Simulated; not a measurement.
CH$_{4}$FSi (doublet)

The calculation's input:

```
crystal:
  periodic: [false, false, false]
  atoms:
    - {symbol: F, position_ang: [1.703713, -0.064610, -0.100501]}
    - {symbol: C, position_ang: [-0.736056, -0.914087, -0.773117]}
    - {symbol: Si, position_ang: [1.065946, -1.237783, -1.019670]}
    - {symbol: H, position_ang: [-1.489631, -1.611876, -1.135731]}
    - {symbol: H, position_ang: [-1.136086, 0.064176, -0.505589]}
    - {symbol: H, position_ang: [-0.106308, 1.828023, 1.979943]}
    - {symbol: H, position_ang: [0.385741, 1.450447, 1.563631]}
basis:
  gaussian: {orbitals: def2-TZVPP}
magnetization: {spin_polarized: true, initial_magnetization: 1}
hamiltonian: {xc: pbe0, dispersion: d4}
output: {orbitals: {seedname: orbitals}}
```

Run with:

```sh
dft run in.yaml --threads 2 --pin off --events-out ev --progress --plain --max-ram 4352MiB
```

Geometry: PBE0-D4/def2-TZVP; at this geometry the atoms fall into two loosely joined parts.

These are results of an electronic-structure code, UKS PBE0-D4/def2-TZVPP, not measurements.

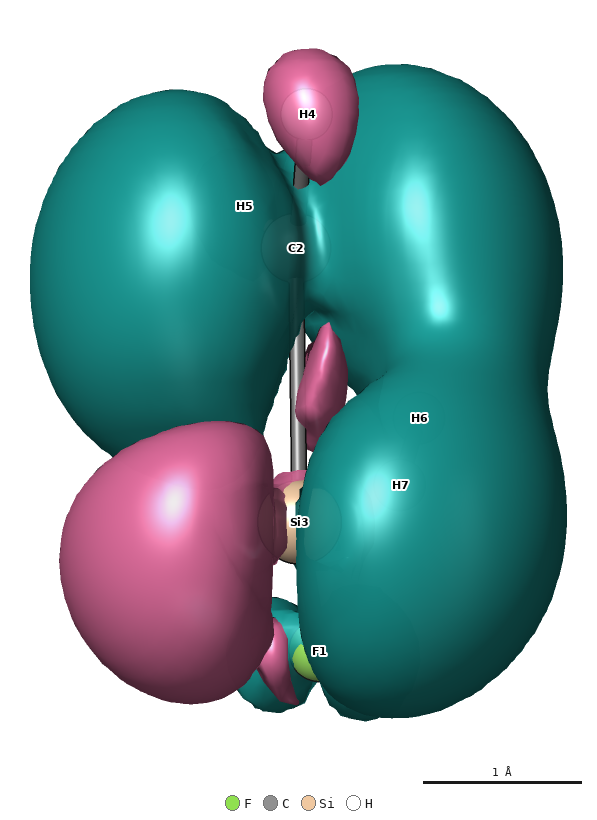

Figure 1. Isosurfaces of the spin density at +0.015 (teal) and −0.015 e/Å³ (pink), seen at an oblique angle.

Question: Describe the spin distribution.

Answer: The unpaired spin (1 electron) lies mostly on C2 (about 0.7) and Si3 (about 0.2), in electrons by Hirshfeld's partition.

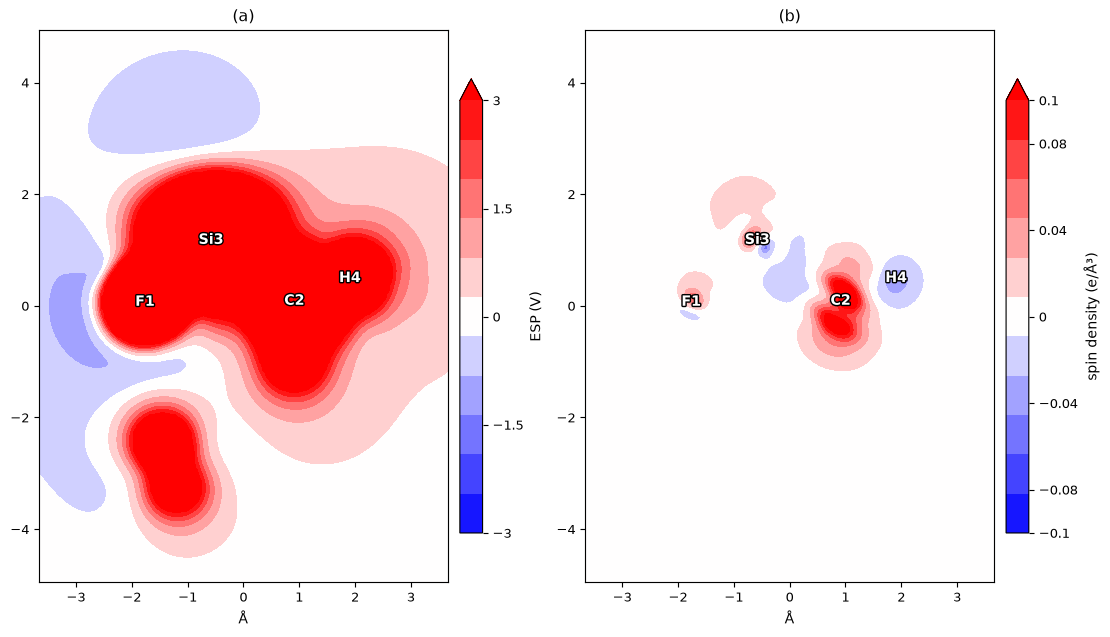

Figure 2. (a) electrostatic potential; (b) spin density (α minus β) on the plane of atoms F1, Si3 and C2.

Question: Interpret the plot.

Answer:
- The section cuts through F, C, Si and H sites.
- In this plane, outside the dense part of the molecule, the potential is most negative (−1.0 V) near F1.

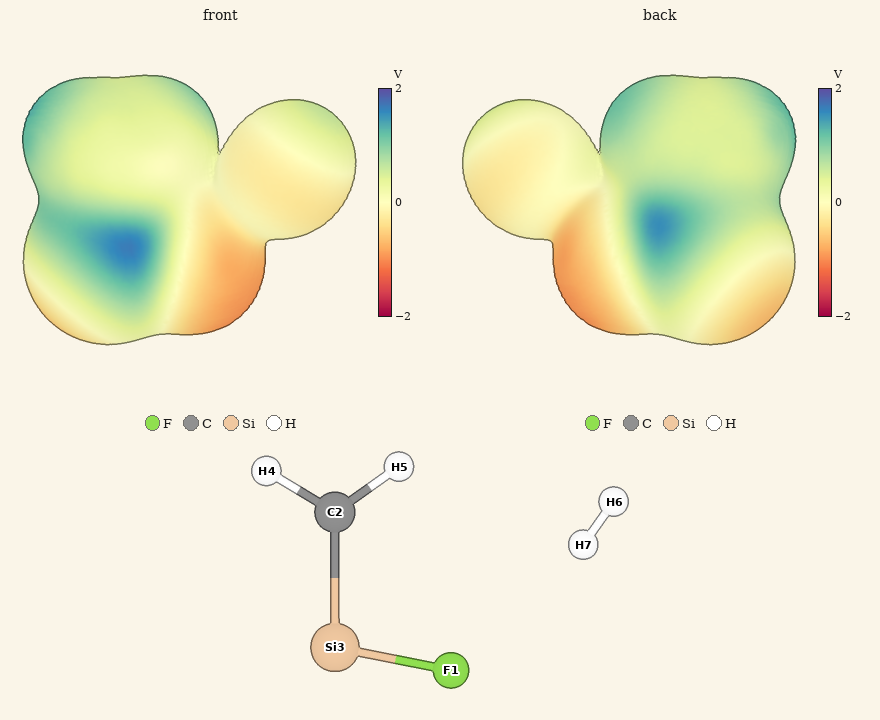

Figure 3. The electrostatic potential painted on the density surface at 0.002 e/bohr³, seen from the front and from behind; red is negative and blue positive. The bare structure is drawn below in the same view.

Question: Where is the surface potential most negative and most positive?

Answer: The most negative region (about −0.9 V) lies over F1, the most positive (about +1.6 V) over Si3.

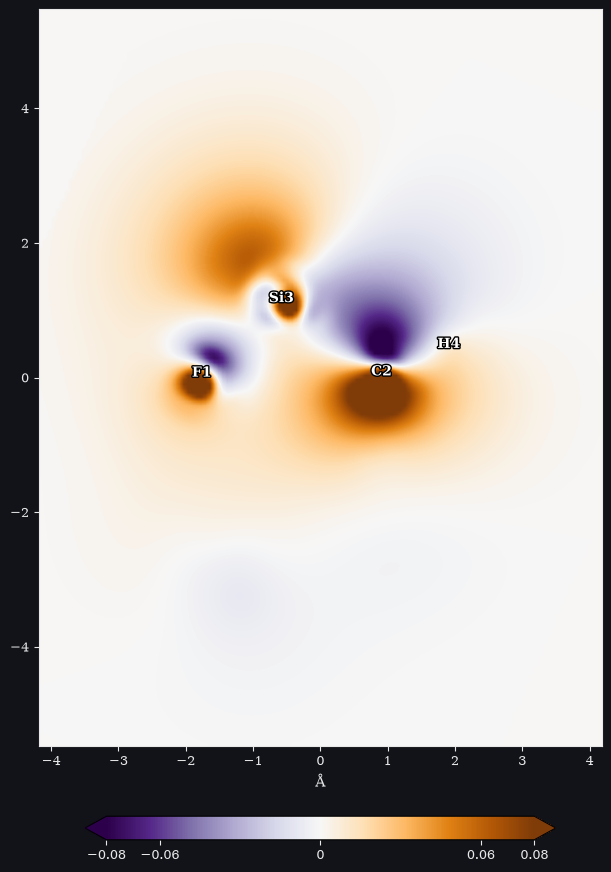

Figure 4. One frontier orbital on the plane of atoms F1, Si3 and C2 (values in Å⁻³ᐟ²; the overall sign is arbitrary).

Question: Which orbital is it: HOMO (α) or LUMO (α)?

Answer: The LUMO (α), at −1.60 eV. It lies mainly on Si3 (about 75 %) and C2 (about 15 %).

Time and hardware: the PBE0-D4/def2-TZVPP run behind this (7 atoms in its input) took 4.9 s of wall time on 2 threads of Arm Neoverse V1. The host was shared with other jobs. The program was a development build.
